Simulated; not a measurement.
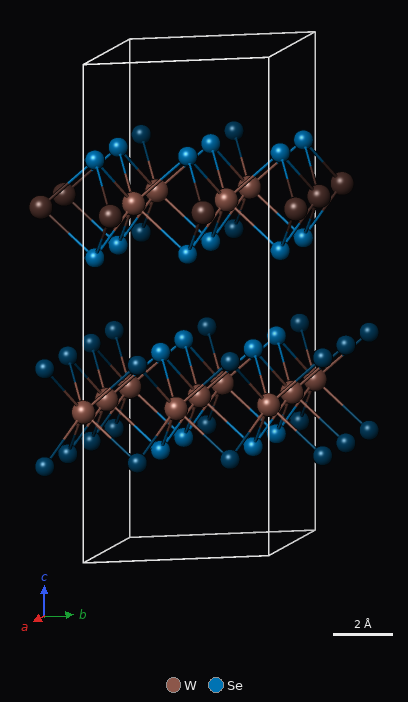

*The structure as given in the input (ball-and-stick view of the 2 × 2 repeat of the cell, with the vacuum cut short, seen slightly off an axis; neighbours outside the cell are drawn fainter).*

# WSe$_{2}$: single-point calculation

System: WSe$_{2}$ (slab, 6 atoms in the cell).
Method: DFT, PBE, dispersion d3bj, plane waves, PAW, no spin polarisation.

### Input file
```yaml
crystal:
  lattice:
    - [3.28568884, 0.0, 0.0]
    - [-1.64284442, 2.8454900043, 0.0]
    - [0.0, 0.0, 24.2378253952]
  atoms:
    - { symbol: W, position: [0.0, 0.0, 0.2551438446] }
    - { symbol: Se, position: [0.3333333333, 0.6666666667, 0.3245641037] }
    - { symbol: Se, position: [0.3333333333, 0.6666666667, 0.1856602202] }
    - { symbol: W, position: [0.1666666666, 0.3333333333, 0.5344633902] }
    - { symbol: Se, position: [0.5, 1.0, 0.603948724] }
    - { symbol: Se, position: [0.5, 1.0, 0.465032957] }
  symmetry: { detect: false }
basis:
  ecutwfc: 420
kpoints:
  mp_grid: { grid: [9, 9, 1] }
hamiltonian:
  xc: pbe
  dispersion: d3bj
scf:
  occupations: { method: gaussian, width: 0.05 }
  convergence: { dr2_threshold: 1.0e-05 }
output:
  forces: true
  eigenvalues: true
efield:
  axis: 3
  dipole_correction: true
  ramp_width: 0.04
```

Machine: 1 thread of Intel Xeon (Emerald Rapids), 32 GiB of memory available, shared host.

Launched with:
```bash
dft run input.yaml --threads 1 --pin off --max-ram 3072MiB --backend cpu --events-out ev --progress --plain --runs-dir out
```

### Output
```
Warning: scf.convergence.dr2_threshold = 1e-5 eV is looser than this run's default, which is 1e-7 eV or tighter. The error in the forces grows as the threshold's square root, so leave the key out unless less accurate forces are enough
Engine: dft, x86_64-unknown-linux-gnu
Pseudopotentials: kind: paw
Pseudopotential: W, paw, valence charge 14, recommended cutoff 420 eV (normal), W.paw
Pseudopotential: Se, paw, valence charge 16, recommended cutoff 420 eV (normal), Se.paw
Functional definition: PBE
  parameter kappa = 0.804
  parameter beta = 0.06672455060314922
  exchange = pbe_x(kappa = kappa, mu = beta*pi^2/3)
  correlation = pbe_c(beta = beta)
Crystal: 6 atoms, lattice volume = 226.609 Å³
Basis set: ecut = 420 eV, 4497 PW (Γ), exchange–correlation on 48×48×360 points (8 copies of the dense FFT grid, shifted against one another)
Bands: 56, of which v1, the nominal top of the filled ones, is band 46 counted from 1 (45 counted from 0)
Symmetry: 1 space group operations
k-points: 41 of 81 (time reversal used)
Non-local potential: W, projectors of the file, l = 0: 3, l = 1: 2, l = 2: 2, l = 3: 1
Non-local potential: Se, projectors of the file, l = 0: 2, l = 1: 2, l = 2: 3, l = 3: 1
PAW form: soft (Blöchl's): semilocal exchange-correlation on the pseudo side does not see the compensation charge
PAW one-centre angular grid: W, 590 points (default); XC on 64 Gauss nodes
PAW one-centre angular grid: Se, 590 points (default); XC on 64 Gauss nodes
Initial density: superposition of atomic densities (neutral atoms: chi_scale 0, normalization atom), corrected by the library's trained network
Initial wavefunctions: pseudopotential atomic-orbital guess
Functional: x = pbe(κ = 0.804, μ = 0.2195149727645171), c = pbe(β = 0.06672455060314922)
SCF iter   1: F=—  HF=-42651.576251 eV  |F-HF|=—  |Δ(HF+E_count)|=         —  Δρ=3.52e-3  dr2=5.74e-2  ethr=1.77e-3  p=-0.000 e·Å  D=-2.81e-4 V/Å  ΔV_dip=0.01 eV  dr2_dipole=7.04e-7  V_vac-E_F(+/−)=4.24/4.23 eV  ⟨swp⟩=9.1  Hψ=9555  notcnv=0
efield: sawtooth ramp at fractional position 0.8748 (placed from the atoms, in the widest stretch of the axis that holds none; the zero of the levels goes with the place), width 0.0400; the density the first Hamiltonian is built on has a dipole p = -0.000 e·Å; the dipole correction subtracts the counter field D = -2.81e-4 V/Å, which shifts the + side's vacuum level by +0.01 eV against the − side's; the planar-averaged density in the ramp window peaks in size at 3.8e-5 e/Å³
preconditioner: auto → Resta (q_TF=auto, 2.348 Å⁻¹)  ε∞=3.8  [insulator: Δε(μ)=1.540 eV  Ē_g=8.826 eV  σ=0.050 eV  W_gap=1.00  n_scr=60 (ndim 8)  ℏωp=14.8 eV  f_vac=0.461  D(μ)=0.00/eV (n_scr^D=0)  ε∞_Penn≈3.8  vacuum switching on, ρ_ref=5.6e-3 e/Å³]
SCF iter   2: F=—  HF=-42651.580784 eV  |F-HF|=—  |Δ(HF+E_count)|=   4.53e-3  Δρ=2.16e-3  dr2=2.56e-2  ethr=6.24e-5  p=-0.000 e·Å  D=-1.55e-4 V/Å  ΔV_dip=0.00 eV  dr2_dipole=4.51e-6  V_vac-E_F(+/−)=4.35/4.35 eV  ⟨swp⟩=2.1  Hψ=3556  notcnv=0  defer=120
SCF iter   3: F=—  HF=-42651.580535 eV  |F-HF|=—  |Δ(HF+E_count)|=   2.49e-4  Δρ=1.44e-3  dr2=2.04e-3  ethr=2.78e-5  p=0.000 e·Å  D=4.75e-5 V/Å  ΔV_dip=-0.00 eV  dr2_dipole=5.30e-7  V_vac-E_F(+/−)=4.29/4.29 eV  ⟨swp⟩=2.0  Hψ=2786  notcnv=0  defer=120
SCF iter   4: F=—  HF=-42651.582973 eV  |F-HF|=—  |Δ(HF+E_count)|=   2.44e-3  Δρ=2.83e-4  dr2=3.12e-4  ethr=2.22e-6  p=0.000 e·Å  D=2.97e-4 V/Å  ΔV_dip=-0.01 eV  dr2_dipole=2.85e-7  V_vac-E_F(+/−)=4.29/4.30 eV  ⟨swp⟩=2.3  Hψ=2991  notcnv=0  defer=120
SCF iter   5: F=—  HF=-42651.583012 eV  |F-HF|=—  |Δ(HF+E_count)|=   3.84e-5  Δρ=7.83e-5  dr2=2.03e-5  ethr=3.39e-7  p=0.000 e·Å  D=3.92e-4 V/Å  ΔV_dip=-0.01 eV  dr2_dipole=4.45e-10  V_vac-E_F(+/−)=4.28/4.29 eV  ⟨swp⟩=2.4  Hψ=3184  notcnv=0  defer=120
SCF iter   6: F=-42651.583021 eV  HF=-42651.583020 eV  |F-HF|=1.54e-6  |Δ(HF+E_count)|=   7.93e-6  Δρ=3.27e-5  dr2=4.43e-6  ethr=1.09e-8  p=0.001 e·Å  D=4.08e-4 V/Å  ΔV_dip=-0.01 eV  dr2_dipole=1.88e-8  V_vac-E_F(+/−)=4.28/4.29 eV  ⟨swp⟩=13.4  Hψ=11309  notcnv=0
SCF 1 converged in 6 iterations: F = -42651.583021 eV  dr2 = 4.43e-6
  greatest PAW one-centre occupation: 1.000 electrons in one spin orbital (limit 2), on the Se atom at site 5 (counted from 0), in its partial waves of l = 2
```

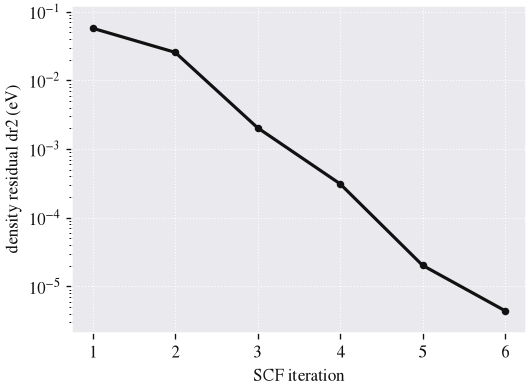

*Convergence of the self-consistent field: density residual dr2 against the SCF iteration.*

The residual falls at every step.

```
SCF converged after 6 iterations
Free energy (F): -42651.583021 eV
Harris-Foulkes:  -42651.583020 eV  (|F-HF|=1.54e-6)
Internal energy: -42651.583021 eV  (E = F + TS)
E sigma→0 (E₀):  -42651.583021 eV
Fermi energy:    5.230849 eV
Dipole field:    D = 0.000581 V/Å  (p = 0.000728 e·Å, saw-weighted, corrected)
Work function:   Φ+ = 4.2744 eV   Φ− = 4.2885 eV
Levels:          The Fermi level and band energies are counted from a zero that moves with the ramp; work functions are not
--- Per-component energies (eV) ---
  E_band       = -2436.805046
  E_kinetic    = 1378.530109
  E_local      = -85804.674027  (includes V_loc(G=0)·N_el)
  E_nonlocal   = -2379.831720
  E_hartree    = 42309.145711
  E_xc         = -952.704520
  E_vxc        = -873.037667  (∫ρ·V_xc dr)
  E_paw        = -24771.075874  (= ΣΔE_a)
  E_vpaw       = 624.167926  (= ΣTr[D̂ρ^β])
  E_aug_tail   = -0.002503  (compensation charges beyond the density's cutoff)
  E_efield     = 0.000000  (sawtooth field / dipole correction)
  E_vefield    = 0.000003  (∫n·V_field dr)
  E_ewald      = 27571.371606
  E_disp       = -2.341804  (pairwise vdW)
  E_smearing   = -0.000000  (= −TS)
  E_closure    = 0.000000  (closes the sum)
  Σ components = -42651.583021   (vs F -42651.583021, Δ=0.00e0)
--- Forces (eV/Å), atoms counted from 1 ---
  atom   1  W     -0.00000205    -0.01638706     0.00021886
  atom   2  Se     0.00000122    -0.06344989     0.00219362
  atom   3  Se     0.00000062    -0.00040774    -0.00330493
  atom   4  W     -0.00000110     0.01642713     0.00149076
  atom   5  Se     0.00000094    -0.00227069     0.00070236
  atom   6  Se    -0.00000101     0.06610467    -0.00125570
  max |Σ_I F_I| component: 4.50e-5 eV/Å
--- Band table (eV; the first three rows and the last of 41) ---
  k-point 0: bands = ["-69.5152", "-69.5056", "-43.0931", "-43.0925", "-43.0915", "-43.0915", "-43.0838", "-43.0832", "-43.0813", "-43.0813", "-43.0643", "-43.0636", "-43.0588", "-43.0587", "-43.0546", "-43.0544", "-43.0519", "-43.0487", "-43.0485", "-43.0452", "-43.0423", "-43.0350", "-33.8052", "-33.7955", "-33.6650", "-33.6640", "-33.6554", "-33.6548", "-10.4171", "-10.3348", "-9.2018", "-9.0682", "-2.0349", "-1.6186", "1.6922", "2.1375", "2.1387", "2.1471", "2.1480", "2.6606", "3.2658", "3.2672", "3.2775", "3.2791", "3.8534", "4.4258", "7.4077", "7.4231", "7.4404", "7.4514", "7.5649", "7.5761", "7.5956", "7.6142", "8.7844", "8.9878"]
  k-point 1: bands = ["-69.5140", "-69.5043", "-43.0926", "-43.0925", "-43.0915", "-43.0909", "-43.0838", "-43.0827", "-43.0813", "-43.0808", "-43.0645", "-43.0637", "-43.0589", "-43.0589", "-43.0547", "-43.0545", "-43.0517", "-43.0489", "-43.0486", "-43.0449", "-43.0421", "-43.0348", "-33.7995", "-33.7898", "-33.6930", "-33.6828", "-33.6705", "-33.6619", "-10.2320", "-10.1498", "-9.1041", "-8.9760", "-1.7993", "-1.3814", "1.4595", "1.5943", "1.6117", "2.1285", "2.3154", "2.3281", "2.9609", "2.9789", "3.1450", "3.3874", "3.8419", "4.2750", "6.8482", "7.0040", "7.0699", "7.1998", "7.3191", "7.3905", "7.7121", "7.7636", "9.1988", "9.3707"]
  k-point 2: bands = ["-69.5109", "-69.5012", "-43.0924", "-43.0915", "-43.0912", "-43.0896", "-43.0838", "-43.0813", "-43.0813", "-43.0795", "-43.0650", "-43.0638", "-43.0595", "-43.0591", "-43.0550", "-43.0549", "-43.0510", "-43.0495", "-43.0487", "-43.0443", "-43.0414", "-43.0341", "-33.7850", "-33.7754", "-33.7633", "-33.7529", "-33.6869", "-33.6783", "-9.7206", "-9.6398", "-8.8356", "-8.7239", "-1.1988", "-0.7944", "0.4422", "0.4807", "0.8533", "1.1756", "2.3472", "2.3720", "2.6574", "2.7691", "2.7908", "3.0653", "3.5536", "3.7071", "6.1957", "6.5816", "6.9052", "6.9837", "7.0495", "7.3730", "8.2433", "8.3367", "9.8641", "10.0293"]
  k-point 40: bands = ["-69.5056", "-69.4960", "-43.0928", "-43.0911", "-43.0887", "-43.0877", "-43.0831", "-43.0810", "-43.0799", "-43.0775", "-43.0654", "-43.0647", "-43.0604", "-43.0593", "-43.0561", "-43.0550", "-43.0501", "-43.0500", "-43.0493", "-43.0431", "-43.0403", "-43.0330", "-33.8672", "-33.8584", "-33.7602", "-33.7504", "-33.7291", "-33.7191", "-8.6364", "-8.5570", "-8.2822", "-8.2005", "-1.3918", "-1.3171", "-0.4413", "-0.3218", "0.0392", "0.3600", "1.2095", "1.3493", "2.2299", "2.3808", "2.4088", "2.7124", "3.7323", "3.8140", "6.3922", "6.6975", "7.0985", "7.1488", "7.6276", "7.9657", "8.6004", "8.8479", "9.9236", "10.4615"]
```

### Key numbers

- outcome: converged
- electrons treated: 92
- free energy: −42651.5830 eV
- Fermi energy: 5.231 eV
- gap on the k-point mesh: 1.52 eV
- largest force (length of the vector): 0.066 eV/Å
- wall time: 29 s
- peak memory: 0.7 GiB

Settings chosen away from the usual ones: scf.convergence.dr2_threshold set to 1e-05; crystal.symmetry set to {"detect": false}. These settings are looser than, or depart from, a standard set-up, so the numbers are not reference values for this system. Warnings of the run: the SCF threshold is loose for the printed forces. Spin–orbit coupling is left out, which matters for W.
